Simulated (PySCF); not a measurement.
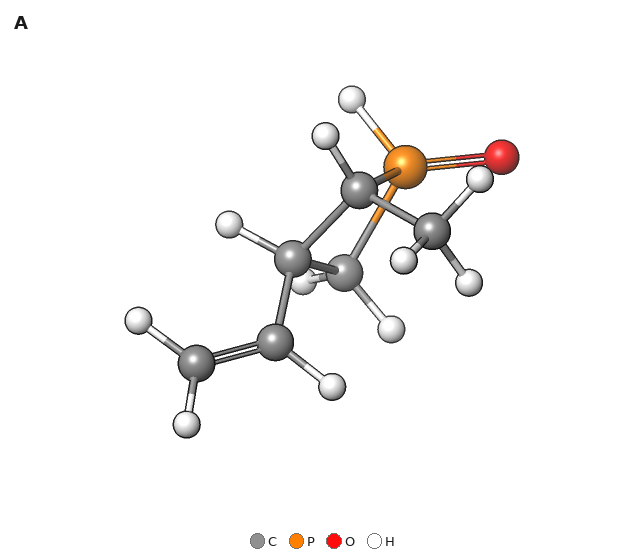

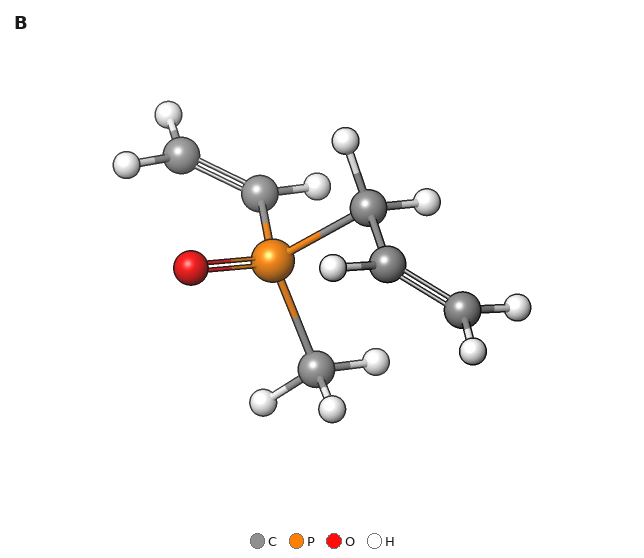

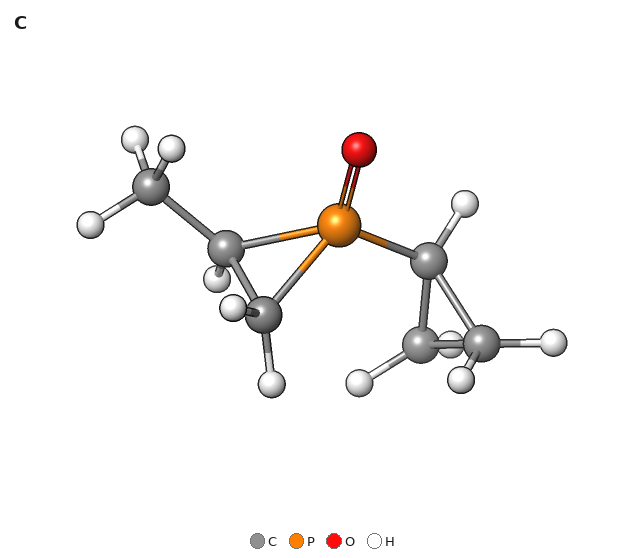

3 stationary structures of one formula. Geometries: GFN2-xTB. Electronic energies: PBE0/pcSseg-1 (PySCF 2.14.0), without zero-point energy. No frequency run is at hand to confirm each as a minimum. Each is one conformer, not always the lowest.

Question: Are they conformers, stereoisomers or constitutional isomers?

Answer: They are constitutional isomers of C6H11OP: A `C=C[C@@H]1C[P@H](=O)[C@@H]1C`, B `C=CC[P@@](C)(=O)C=C`, C `C[C@@H]1C[P@@]1(=O)C1CC1`.

Question: Rank them by energy, lowest first.

Answer: B is lowest; A lies 4.0 kcal/mol above it, C lies 15.0 kcal/mol above it.

The geometry is semi-empirical. Around P such bond lengths and angles can be off by a tenth of an ångström or more and by several degrees, and values that hang on the shape move with them.

Cost: 3 timed runs behind this (PBE0/pcSseg-1 NMR shielding; inputs of 19 atoms) took 91 s to 1.8 min of wall time each, on one thread (processor not recorded).
